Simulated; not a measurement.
H$_{2}$OSi$_{3}$

Input file:

```
crystal:
  periodic: [false, false, false]
  atoms:
    - symbol: O
      position_ang: [-0.636114, 0.001106, -0.443690]
    - symbol: Si
      position_ang: [1.075001, 0.044934, -0.726561]
    - symbol: Si
      position_ang: [1.387684, 0.677328, 1.597090]
    - symbol: Si
      position_ang: [-0.582020, 1.207275, 0.741886]
    - symbol: H
      position_ang: [2.092546, 1.934228, 2.044423]
    - symbol: H
      position_ang: [-1.585443, 2.282798, 0.457585]
basis:
  gaussian:
    orbitals: def2-TZVPD
hamiltonian:
  xc: pbe0
output: {forces: true, orbitals: {seedname: orbitals}}
magnetization:
  spin_polarized: false
```

Command:

```sh
dft run input.yaml --threads 1 --pin off --max-ram 2610MiB --events-out events.jsonl --progress --plain --runs-dir runs
```

Geometry: PBE0-D3(BJ)/def2-SVP.

All numbers below come from isolated molecule in a Gaussian basis; Kohn-Sham density functional theory, functional PBE0.

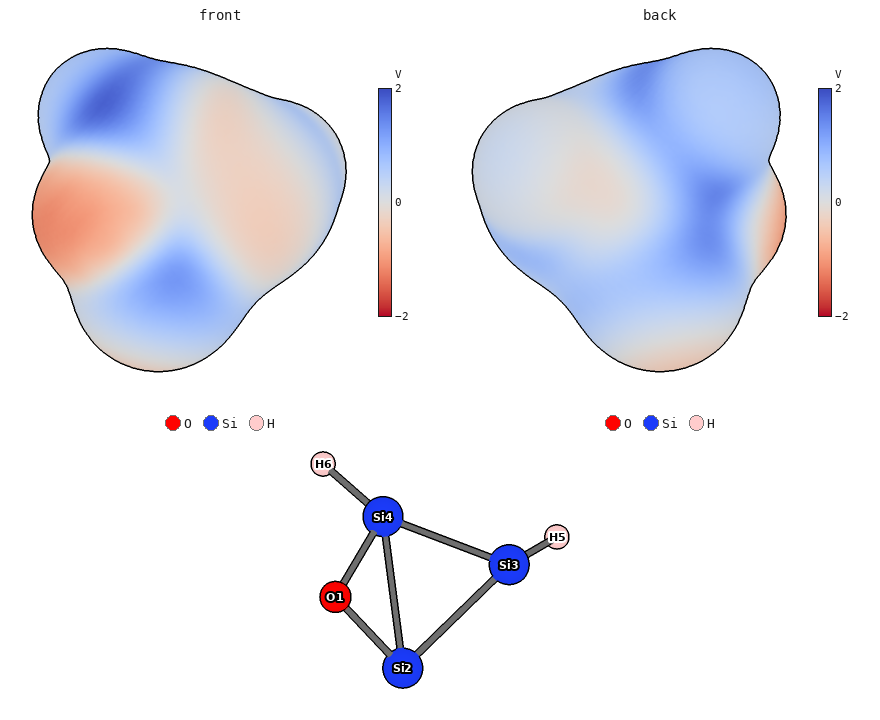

Figure 1. The molecular electrostatic potential painted on the density surface at 0.002 e/bohr³, seen from the front and from behind; the colour scale runs from red (negative) to blue (positive). The bare structure is drawn below in the same view.

Question: Where is the surface potential most negative and most positive?

Answer: The most negative region (about −1.1 V) lies over O1, the most positive (about +1.7 V) over Si4. O1 is a likely acceptor of a hydrogen bond.

Question: How polar is the molecule by this calculation?

Answer: Its dipole moment is 1.22 D.

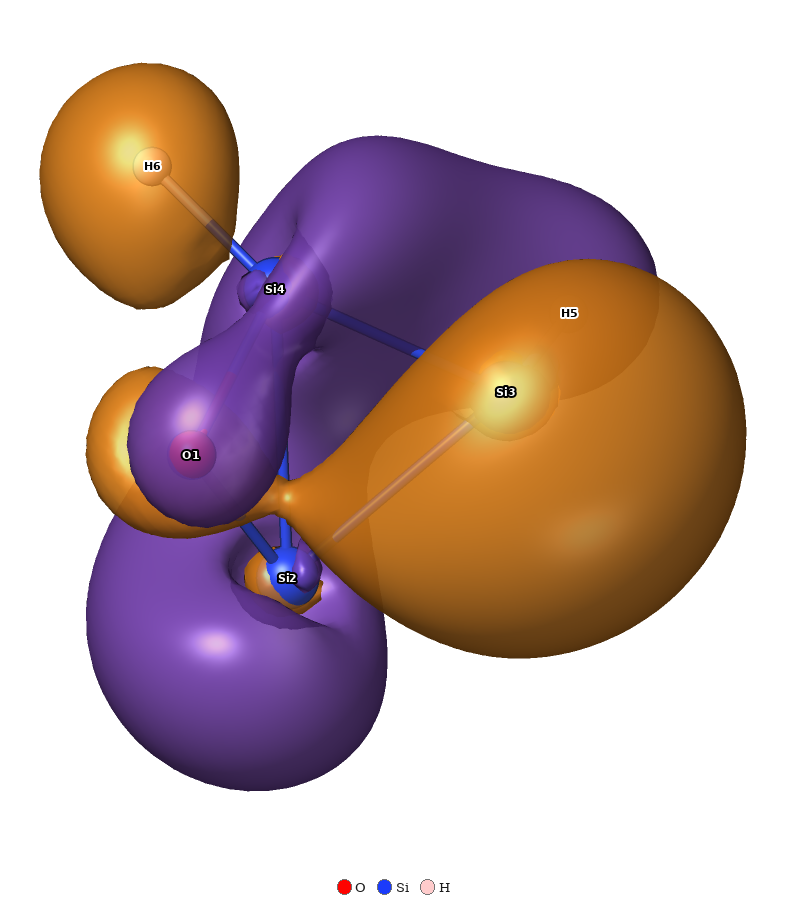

Figure 2. The HOMO−1 at ±0.06 Å⁻³ᐟ² (orange and purple are the two phases), seen at a tilt.

Question: What is the character of this orbital?

Answer: It lies mainly on Si3 (about 50 %), Si2 (about 25 %) and Si4 (about 15 %). Its energy is −6.75 eV.

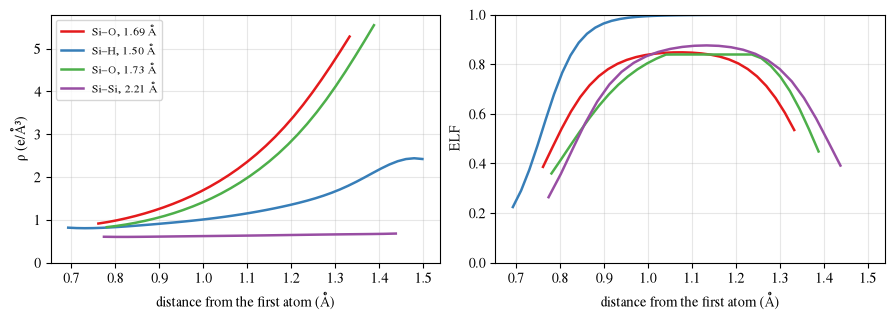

Figure 3. Total electron density and electron localisation function along straight lines between neighbouring atoms. The curves leave out the atomic cores.

Question: What can be read from the curves?

Answer: Si–O (1.69 Å): the density is about 1.1 e/Å³ at the midpoint; the ELF peaks at about 0.85 between the atoms, as expected for a polar covalent bond.
Si–H (1.50 Å): ρ at the midpoint is about 0.81 e/Å³; the ELF climbs to about 1 towards the hydrogen, as it does in any bond to H.
Si–O (1.73 Å): the density is about 0.98 e/Å³ at the midpoint; the ELF peaks at about 0.85 between the atoms (a shared but strongly polarised pair).
Si–Si (2.21 Å): the density is about 0.63 e/Å³ at the midpoint; the ELF peaks at about 0.90 between the atoms: localised, covalent bonding.

The run behind this (6 atoms in its input) took 6.3 s of wall time on one thread of Intel Xeon 6975P-C (Granite Rapids). The host was shared, so the time is rough. The program was a development build.
